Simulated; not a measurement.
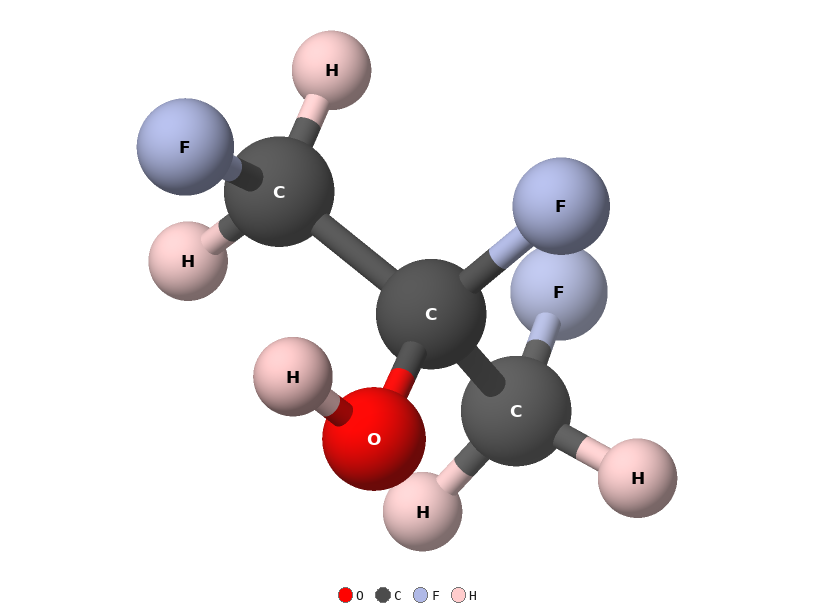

The picture shows a molecular structure as a ball-and-stick model. Every bond is drawn as one stick, whatever its order.

Computed geometry: PBE-D4/def2-SVP optimisation. No frequency run is at hand to confirm it as a minimum.

Give the formula.

C₃H₅F₃O, 12 atoms: 3 carbon, 5 hydrogen, 3 fluorine and 1 oxygen.

Describe its rings.

It has no ring.

How many bonds of each kind are drawn?

4 C–H, 3 C–F, 2 C–C, 1 C–O, 1 O–H.

Write the SMILES.

OC(F)(CF)CF

Name functional groups in it.

Among them: alcohol, C–F bond.

Time and hardware: a run of the calculation behind this (12 atoms in its input) took 9.5 s of wall time on 4 threads of Arm Neoverse V2. The host was shared, and the program was a development build.
